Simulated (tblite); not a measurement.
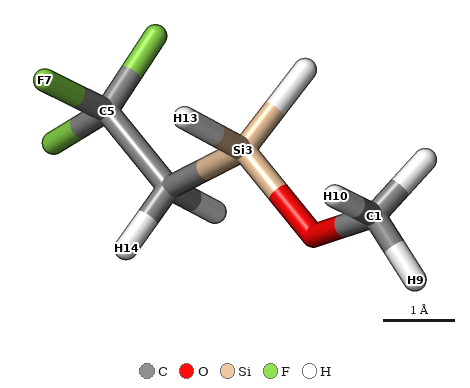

Figure 1. The input geometry (stick view, seen at a tilt; atoms are numbered from 1 in the order of the input). Bond lengths as drawn: C–C 1.50 Å, C–F 1.34 to 1.36 Å, C–H 1.09 to 1.10 Å, C–O 1.41 Å, C–Si 1.83 Å, H–Si 1.48 Å and O–Si 1.68 Å.

## Geometry relaxation, with input and output: C₃H₇F₃OSi

System: C₃H₇F₃OSi, SMILES CO[SiH2]CC(F)(F)F.
Method: GFN2-xTB geometry optimisation, gas phase (tblite 0.8.0).

It belongs to a series of runs on one base structure; here: H on Si replaced by CH2CF3.

The input:
```
{"job": {"kind": "relax", "xc": "GFN2-xTB", "basis": "xTB"}, "charge": 0, "multiplicity": 1}
C     -2.887600    -0.174500     0.285900
O     -1.618500    -0.730700     0.047700
Si    -0.268500     0.246700     0.221000
C      1.301200    -0.631600    -0.123000
C      2.511500     0.240000     0.035100
F      2.629700     0.738500     1.273300
F      2.493000     1.279100    -0.842400
F      3.640400    -0.467200    -0.224800
H     -3.639000    -0.960200     0.139000
H     -3.112700     0.634200    -0.419300
H     -2.994300     0.191900     1.314000
H     -0.291300     0.793200     1.596500
H     -0.448500     1.385700    -0.711000
H      1.286700    -1.057700    -1.129700
H      1.393600    -1.479500     0.573400
```

The first line tells a small driver script what to run in tblite; the rest is the geometry in Å.

Hardware: 1 CPU thread, shared host.

Command:
```bash
OMP_NUM_THREADS=1 python <driver script> task.json out
```

Output:
```
step      E/eV     max force
  0    -817.52824    2.737
  1    -817.64947    0.698
  2    -817.68058    0.523
  3    -817.70058    0.346
  4    -817.70751    0.252
  5    -817.71541    0.230
  6    -817.72310    0.297
  7    -817.73233    0.222
  8    -817.74066    0.289
  9    -817.74908    0.280
 10    -817.75765    0.316
 11    -817.76532    0.266
 12    -817.77140    0.171
 13    -817.77629    0.169
 14    -817.78027    0.187
 15    -817.78371    0.184
 16    -817.78619    0.147
 17    -817.78772    0.090
 18    -817.78884    0.120
 19    -817.78986    0.103
 20    -817.79075    0.071
 21    -817.79146    0.059
 22    -817.79212    0.070
 23    -817.79298    0.089
 24    -817.79424    0.112
 25    -817.79584    0.116
 26    -817.79758    0.125
 27    -817.79937    0.118
 28    -817.80131    0.113
 29    -817.80328    0.113
 30    -817.80486    0.091
 31    -817.80579    0.063
 32    -817.80632    0.058
 33    -817.80673    0.059
 34    -817.80702    0.040
 35    -817.80718    0.033
 36    -817.80728    0.026
 37    -817.80735    0.024
 38    -817.80741    0.013
 39    -817.80743    0.008
```

Trajectory as extended XYZ (Å, eV, eV/Å), 7 of the 40 frames kept, from step=0 to step=39:
```
15
Properties=species:S:1:pos:R:3:forces:R:3 step=0 energy=-817.52824
C    -2.8876   -0.1745    0.2859   -0.3310  -0.3410  -0.0940
O    -1.6185   -0.7307    0.0477    1.0270   0.8390   0.2230
Si   -0.2685    0.2467    0.2210   -2.5080   1.0490   0.3150
C     1.3012   -0.6316   -0.1230    0.7240  -1.4060  -0.0900
C     2.5115    0.2400    0.0351   -0.3730  -0.3420  -0.5420
F     2.6297    0.7385    1.2733    0.1330   0.0720  -0.3250
F     2.4930    1.2791   -0.8424    0.2060  -0.3690   0.5880
F     3.6404   -0.4672   -0.2248   -0.1870   0.4870   0.1580
H    -3.6390   -0.9602    0.1390    0.2170   0.0120  -0.0210
H    -3.1127    0.6342   -0.4193    0.1800  -0.0510   0.1890
H    -2.9943    0.1919    1.3140    0.2000   0.0400  -0.2180
H    -0.2913    0.7932    1.5965    0.1250  -0.1390  -0.1720
H    -0.4485    1.3857   -0.7110    0.1500  -0.1970   0.1070
H     1.2867   -1.0577   -1.1297    0.2330   0.1180   0.0860
H     1.3936   -1.4795    0.5734    0.2040   0.2280  -0.2050
15
Properties=species:S:1:pos:R:3:forces:R:3 step=6 energy=-817.72310
C    -2.8933   -0.1922    0.2808    0.0870  -0.0100  -0.0050
O    -1.5938   -0.6795    0.0667    0.2010   0.1070   0.0010
Si   -0.3148    0.3146    0.2363   -0.0820   0.0780   0.0100
C     1.2677   -0.6717   -0.1227    0.2910  -0.0580  -0.0150
C     2.4735    0.2087    0.0222    0.0490   0.0710  -0.0540
F     2.6175    0.7347    1.2482   -0.1370  -0.0330   0.1340
F     2.4859    1.2596   -0.8174   -0.1680  -0.0410  -0.0620
F     3.6335   -0.4417   -0.2187   -0.1400  -0.0810  -0.0070
H    -3.6144   -0.9955    0.1265    0.1400  -0.0080  -0.0120
H    -3.1005    0.6289   -0.4058   -0.0800  -0.0290  -0.0480
H    -2.9792    0.1935    1.2965   -0.0920  -0.0420   0.0500
H    -0.2742    0.8014    1.6192    0.0690   0.0610  -0.0380
H    -0.4334    1.4120   -0.7311    0.0790   0.0170   0.0640
H     1.3044   -1.0662   -1.1377   -0.1070  -0.0360   0.0510
H     1.4167   -1.4985    0.5726   -0.1110   0.0020  -0.0690
15
Properties=species:S:1:pos:R:3:forces:R:3 step=13 energy=-817.77629
C    -2.8519   -0.2005    0.2769   -0.1130  -0.0570  -0.0160
O    -1.5282   -0.5977    0.0818   -0.0460  -0.0870  -0.0090
Si   -0.2661    0.3931    0.2525   -0.0360  -0.0710  -0.0060
C     1.2403   -0.6969   -0.1250    0.0860  -0.0610  -0.0190
C     2.4292    0.1865    0.0204    0.0210   0.0140  -0.0160
F     2.5386    0.7117    1.2536    0.0520  -0.0010   0.0030
F     2.3984    1.2344   -0.8226    0.0690   0.0060  -0.0060
F     3.5972   -0.4423   -0.2158   -0.0030   0.0350   0.0040
H    -3.4929   -1.0588    0.1015   -0.0670  -0.1380  -0.0280
H    -3.1273    0.5946   -0.4160    0.0350   0.0480  -0.0250
H    -3.0106    0.1591    1.2940    0.0580   0.0200   0.0270
H    -0.2015    0.8724    1.6284    0.0750   0.1270   0.0820
H    -0.3576    1.4800   -0.7166    0.0710   0.1360  -0.0150
H     1.2547   -1.0959   -1.1363   -0.0920   0.0250  -0.0400
H     1.3735   -1.5317    0.5589   -0.1100   0.0040   0.0620
15
Properties=species:S:1:pos:R:3:forces:R:3 step=20 energy=-817.79075
C    -2.8557   -0.2225    0.2703    0.0050   0.0090   0.0050
O    -1.5196   -0.5889    0.0848    0.0010  -0.0090  -0.0040
Si   -0.2643    0.4118    0.2601    0.0580  -0.0210  -0.0090
C     1.2302   -0.6981   -0.1254   -0.0440   0.0150   0.0040
C     2.4270    0.1790    0.0172   -0.0330  -0.0290   0.0030
F     2.5342    0.7026    1.2530    0.0550  -0.0080  -0.0440
F     2.3971    1.2276   -0.8263    0.0530  -0.0160   0.0230
F     3.5987   -0.4418   -0.2175   -0.0330  -0.0210   0.0010
H    -3.4803   -1.0966    0.0907    0.0150   0.0030  -0.0010
H    -3.1310    0.5765   -0.4194   -0.0260  -0.0230  -0.0340
H    -3.0118    0.1405    1.2869   -0.0310  -0.0340   0.0260
H    -0.1586    0.9264    1.6250   -0.0200   0.0210   0.0370
H    -0.3112    1.5207   -0.6916   -0.0250   0.0470  -0.0240
H     1.2132   -1.0963   -1.1377    0.0100   0.0300   0.0150
H     1.3276   -1.5327    0.5655    0.0160   0.0360   0.0030
15
Properties=species:S:1:pos:R:3:forces:R:3 step=26 energy=-817.79758
C    -2.8561   -0.2409    0.2669   -0.0270  -0.0190  -0.0110
O    -1.5080   -0.5717    0.0903   -0.0400   0.0800   0.0240
Si   -0.2643    0.4476    0.2676   -0.0130   0.0170   0.0110
C     1.2151   -0.6789   -0.1203   -0.0190   0.0510   0.0130
C     2.4316    0.1681    0.0134    0.0620   0.0010   0.0080
F     2.5722    0.6900    1.2454   -0.0030   0.0010   0.0160
F     2.4353    1.2162   -0.8294   -0.0020   0.0070  -0.0190
F     3.5786   -0.4933   -0.2287    0.0530  -0.0490  -0.0240
H    -3.4669   -1.1234    0.0817    0.0810  -0.0930  -0.0190
H    -3.1512    0.5406   -0.4360    0.0120   0.0380   0.0810
H    -3.0349    0.1024    1.2882    0.0080   0.0570  -0.0670
H    -0.1525    0.9702    1.6348   -0.0370  -0.0310  -0.0550
H    -0.3052    1.5683   -0.6802   -0.0350  -0.0640   0.0380
H     1.1924   -1.0765   -1.1326   -0.0160   0.0000   0.0160
H     1.3095   -1.5107    0.5744   -0.0240   0.0040  -0.0120
15
Properties=species:S:1:pos:R:3:forces:R:3 step=32 energy=-817.80632
C    -2.8627   -0.2681    0.2597    0.0220   0.0150   0.0030
O    -1.4996   -0.5275    0.1027    0.0280  -0.0220  -0.0110
Si   -0.2653    0.4982    0.2803   -0.0400   0.0390   0.0170
C     1.1987   -0.6432   -0.1105    0.0210  -0.0170  -0.0010
C     2.4515    0.1509    0.0078    0.0220   0.0110  -0.0050
F     2.6294    0.6698    1.2358    0.0150  -0.0140   0.0210
F     2.4926    1.1965   -0.8373    0.0130  -0.0050  -0.0270
F     3.5604   -0.5713   -0.2484    0.0270   0.0300   0.0030
H    -3.4080   -1.1913    0.0616    0.0060   0.0300  -0.0020
H    -3.1845    0.5075   -0.4371   -0.0310  -0.0140  -0.0060
H    -3.0728    0.0701    1.2756   -0.0160  -0.0080   0.0060
H    -0.1598    1.0217    1.6425   -0.0050  -0.0060   0.0320
H    -0.3139    1.6182   -0.6610   -0.0130  -0.0070  -0.0260
H     1.1560   -1.0464   -1.1194   -0.0210  -0.0060  -0.0240
H     1.2734   -1.4770    0.5833   -0.0300  -0.0260   0.0200
15
Properties=species:S:1:pos:R:3:forces:R:3 step=39 energy=-817.80743
C    -2.8615   -0.2695    0.2590    0.0000   0.0010  -0.0010
O    -1.4969   -0.5224    0.1030    0.0040  -0.0030  -0.0020
Si   -0.2658    0.5072    0.2842    0.0000  -0.0010  -0.0010
C     1.1987   -0.6391   -0.1087    0.0070   0.0000   0.0010
C     2.4582    0.1481    0.0067   -0.0020  -0.0010  -0.0010
F     2.6399    0.6652    1.2355    0.0030   0.0000  -0.0040
F     2.5021    1.1921   -0.8410   -0.0010  -0.0040   0.0040
F     3.5669   -0.5745   -0.2505   -0.0080   0.0020   0.0020
H    -3.4011   -1.1949    0.0589   -0.0020  -0.0020   0.0010
H    -3.1924    0.5019   -0.4383    0.0010   0.0020  -0.0030
H    -3.0776    0.0652    1.2749    0.0020  -0.0010   0.0030
H    -0.1646    1.0246    1.6500    0.0000   0.0000   0.0020
H    -0.3207    1.6204   -0.6652    0.0000   0.0000  -0.0030
H     1.1476   -1.0417   -1.1184   -0.0030   0.0040   0.0040
H     1.2628   -1.4747    0.5854   -0.0010   0.0020  -0.0020
```

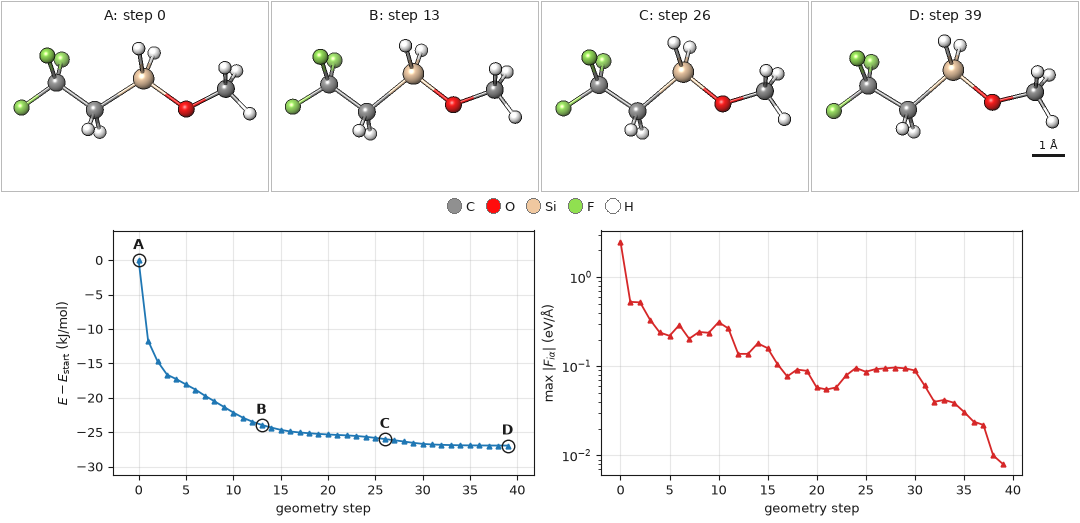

Figure 2. Frames of the relaxation (ball-and-stick view, seen at a tilt) above the curves, on which the letters mark them (steps are counted from 0).

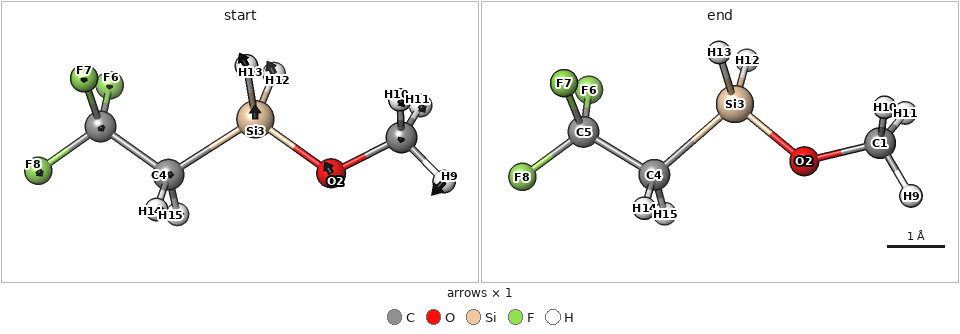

Figure 3. Before (left) and after (right) the relaxation, at one scale (ball-and-stick view, seen at a tilt). The black arrows give the displacements, at true length. After 39 geometry steps the energy has fallen by 26.9 kJ/mol. Largest force component: 2.5 eV/Å at the start, 0.008 eV/Å at the end. The atom that moves furthest after the best rigid fit is H9 (0.34 Å). Largest moves by element: H 0.34 Å, Si 0.27 Å, O 0.25 Å, F 0.13 Å, C 0.11 Å. Among the contacts that change: Si3–C4 1.831 → 1.901 Å, O2–Si3 1.676 → 1.615 Å, Si3–H12 1.480 → 1.464 Å, C5–F7 1.360 → 1.346 Å. Among the angles that change: O2–Si3–C4 113.0° → 100.3°, C1–O2–Si3 118.6° → 128.1°, O2–Si3–H13 106.6° → 112.5°. (Atoms are counted from 1 in the order of the input.)

Summary:

```json
{"quantity": "outcome", "value": "converged"}
{"quantity": "total energy", "value": "−817.8074 eV"}
{"quantity": "peak memory", "value": "0.18 GiB"}
```

Time and hardware: the GFN2-xTB geometry optimisation behind this (15 atoms in its input) took 0.42 s of wall time on one thread of Arm Neoverse N1. The machine was shared, so the time is rough.
